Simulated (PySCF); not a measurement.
Spin–spin coupling calculation of C4H5FO2

The run: spin–spin coupling calculation of C4H5FO2. Method and program: X3LYP/6-31G indirect spin-spin coupling, non-relativistic, gas phase (PySCF 2.14.0).

The geometry comes from this level: GFN2-xTB.

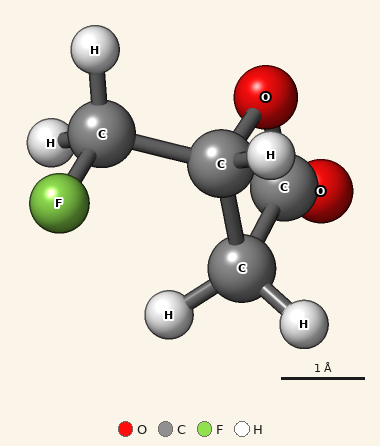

The structure (ball-and-stick view, seen at a tilt). Bond lengths as drawn: C–C 1.52 to 1.54 Å, C–F 1.37 Å, C–H 1.09 Å and C–O 1.18 to 1.44 Å.

**The input**
```
{"job": {"kind": "j", "xc": "X3LYP", "basis": "6-31G"}, "charge": 0, "multiplicity": 1}
O      2.831383     0.432752     0.293913
C      1.695458     0.098729     0.263859
C      0.750085    -0.520855    -0.748540
C     -0.266141    -0.391445     0.396896
C     -1.404209     0.598757     0.189610
F     -2.307901     0.079312    -0.697125
O      0.753108     0.165400     1.248216
H      1.008075    -1.534287    -1.044293
H      0.552316     0.079741    -1.632801
H     -0.644966    -1.334079     0.801126
H     -1.034719     1.541377    -0.227223
H     -1.931291     0.783913     1.130336
```

The first line tells a small driver script what to run in PySCF; the rest is the geometry in Å.

Launched with:
```bash
OMP_NUM_THREADS=1 python <driver script> task.json out
```

**The program's output**
```
coarse grid: 10704 points
cycle   1  E = -405.2293029513  dE =  1.405e+00  |g| = 1.037e+00  |ddm| = 3.493e+00
cycle   2  E = -404.5751738066  dE =  6.541e-01  |g| = 2.109e+00  |ddm| = 3.156e+00
cycle   3  E = -405.4200447803  dE = -8.449e-01  |g| = 3.797e-01  |ddm| = 2.377e+00
cycle   4  E = -405.4472043075  dE = -2.716e-02  |g| = 1.003e-01  |ddm| = 3.926e-01
cycle   5  E = -405.4487734274  dE = -1.569e-03  |g| = 3.734e-02  |ddm| = 9.749e-02
cycle   6  E = -405.4490702326  dE = -2.968e-04  |g| = 7.901e-03  |ddm| = 3.881e-02
cycle   7  E = -405.4490817900  dE = -1.156e-05  |g| = 2.675e-03  |ddm| = 8.717e-03
cycle   8  E = -405.4490831832  dE = -1.393e-06  |g| = 5.417e-04  |ddm| = 2.853e-03
final grid: 105712 points
cycle   9  E = -405.4059668618  dE = -6.356e-06  |g| = 7.257e-03  |ddm| = 1.712e-02
cycle  10  E = -405.4059515707  dE =  1.529e-05  |g| = 1.155e-02  |ddm| = 1.637e-02
cycle  11  E = -405.4059772873  dE = -2.572e-05  |g| = 1.655e-03  |ddm| = 1.077e-02
cycle  12  E = -405.4059777997  dE = -5.124e-07  |g| = 3.538e-04  |ddm| = 1.506e-03
cycle  13  E = -405.4059778231  dE = -2.339e-08  |g| = 7.011e-05  |ddm| = 3.454e-04
cycle  14  E = -405.4059778239  dE = -7.489e-10  |g| = 4.143e-05  |ddm| = 9.244e-05
cycle  15  E = -405.4059778242  dE = -3.243e-10  |g| = 5.897e-06  |ddm| = 3.760e-05
```

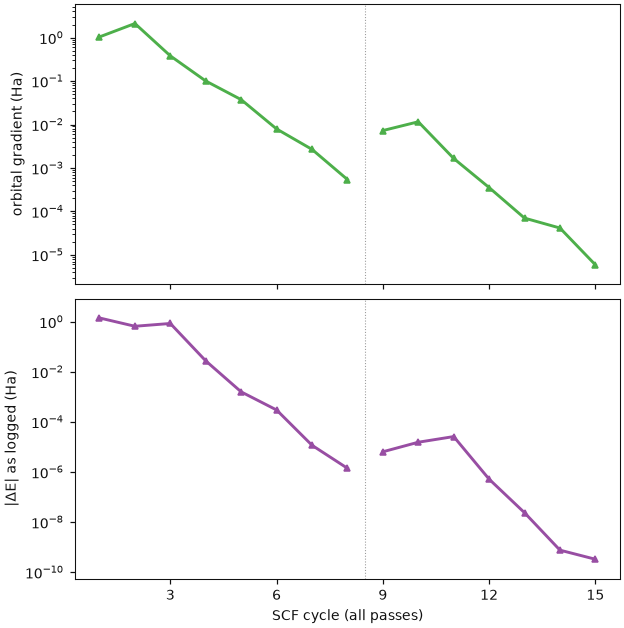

Convergence of the self-consistent field: orbital gradient and size of the energy change against the SCF cycle. The dotted line marks the change from a coarse to the final integration grid. The first 8 cycles use a coarse grid, the final grid takes over at cycle 9, and the field converges after 15 cycles in all.

```
converged SCF energy = -405.4059778242

Indirect spin-spin couplings (Hz)
  i      j    bonds     total        FC       PSO       DSO        SD
  0 O    1 C    1     17.238     5.373    12.014    -0.148         -
  0 O    2 C    2     -1.373    -2.330     0.916     0.041         -
  0 O    3 C    3     -0.921    -1.433     0.445     0.067         -
  0 O    4 C    4     -0.226    -0.289     0.028     0.036         -
  0 O    5 F    5     -0.427    -0.467    -0.182     0.140     0.083
  0 O    7 H    3     -1.191    -1.409     0.069     0.148         -
  0 O    8 H    3     -1.048    -1.280     0.093     0.140         -
  0 O    9 H    4     -0.226    -0.682     0.202     0.255         -
  1 C    2 C    1     52.797    53.086    -0.618     0.329         -
  1 C    3 C    2    -10.363   -10.284    -0.196     0.117         -
  1 C    4 C    3      1.598     1.578     0.025    -0.005         -
  1 C    5 F    4     -0.475    -0.635     0.435    -0.184    -0.091
  1 C    6 O    1     26.195    20.019     6.372    -0.197         -
  1 C    7 H    2     -7.351    -7.555     0.131     0.073         -
  1 C    8 H    2     -7.280    -7.473     0.115     0.078         -
  1 C    9 H    3      4.615     4.940    -0.052    -0.273         -
  1 C   10 H    4     -0.218    -0.340    -0.042     0.164         -
  1 C   11 H    4     -1.101    -0.912     0.086    -0.276         -
  2 C    3 C    1     44.143    43.759     0.101     0.283         -
  2 C    4 C    2     -0.822    -0.749    -0.106     0.032         -
  2 C    5 F    3     -1.598    -1.422    -0.124     0.036    -0.088
  2 C    6 O    2     -6.521    -7.301     0.794    -0.015         -
  2 C    7 H    1    163.188   161.410     0.756     1.021         -
  2 C    8 H    1    163.756   161.972     0.723     1.062         -
  2 C    9 H    2     -0.590    -0.599     0.105    -0.096         -
  2 C   10 H    3      3.916     3.826    -0.049     0.140         -
  2 C   11 H    3      7.109     7.362     0.160    -0.412         -
  3 C    4 C    1     56.765    57.039    -0.581     0.307         -
  3 C    5 F    2     29.325    33.233    -3.886     0.151    -0.173
  3 C    6 O    1     15.375    17.663    -2.116    -0.172         -
  3 C    7 H    2     -3.786    -3.814     0.076    -0.048         -
  3 C    8 H    2     -3.881    -3.983     0.136    -0.034         -
  3 C    9 H    1    176.985   175.683    -0.030     1.332         -
  3 C   10 H    2     -2.767    -2.801    -0.032     0.065         -
  3 C   11 H    2     -2.121    -2.168    -0.012     0.060         -
  4 C    5 F    1   -235.270  -283.796    28.644     0.986    18.896
  4 C    6 O    2     -5.499    -5.789     0.321    -0.031         -
  4 C    7 H    3      2.861     3.048     0.123    -0.311         -
  4 C    8 H    3      3.601     3.499    -0.098     0.201         -
  4 C    9 H    2     -1.784    -1.821     0.018     0.019         -
  4 C   10 H    1    170.336   169.206    -0.071     1.201         -
  4 C   11 H    1    169.810   168.676    -0.017     1.151         -
  5 F    6 O    3      2.032     2.187     1.678     0.147    -1.979
  5 F    7 H    4     -0.279     0.043     0.255    -0.487    -0.090
  5 F    8 H    4      1.177     0.570     0.400     0.493    -0.286
  5 F    9 H    3      0.786     0.114     1.061     0.074    -0.463
  5 F   10 H    2     58.801    53.023     9.925    -0.754    -3.392
  5 F   11 H    2     58.724    53.249     9.767    -0.855    -3.438
  6 O    7 H    3     -0.087    -0.450     0.150     0.212         -
  6 O    8 H    3     -0.315    -0.701     0.167     0.219         -
  6 O    9 H    2     -7.226    -6.765    -0.488     0.027         -
  6 O   10 H    3     -0.202    -0.211     0.078    -0.069         -
  6 O   11 H    3      0.170     0.272    -0.044    -0.058         -
  7 H    8 H    2    -21.556   -20.589     1.072    -2.039         -
  7 H    9 H    3      6.093     5.880    -0.105     0.318         -
  7 H   10 H    4     -0.988    -0.143     0.643    -1.488         -
  7 H   11 H    4     -0.275     0.748     0.730    -1.754         -
  8 H    9 H    3      2.232     3.510     0.838    -2.116         -
  8 H   10 H    4      0.720    -0.256    -0.626     1.602         -
  8 H   11 H    4     -0.969    -0.004     0.618    -1.582         -
  9 H   10 H    3      9.313    10.926     1.032    -2.645         -
  9 H   11 H    3      4.584     4.496     0.121    -0.033         -
 10 H   11 H    2    -13.827   -12.852     0.847    -1.821         -
```

**Summary**

```json
{"quantity": "outcome", "value": "converged"}
{"quantity": "total energy", "value": "−405.405978 hartree"}
{"quantity": "HOMO", "value": "−8.07 eV"}
{"quantity": "LUMO", "value": "−0.21 eV"}
{"quantity": "dipole moment", "value": "2.55 D"}
{"quantity": "hardware", "value": "1 CPU thread, shared host"}
{"quantity": "wall time", "value": "6.1 s"}
{"quantity": "peak memory", "value": "0.51 GiB"}
```

**Remarks**

Settings chosen away from the usual ones: X3LYP/6-31G.

Hardware used: one thread of AMD EPYC 7B13. The machine was shared with other jobs.
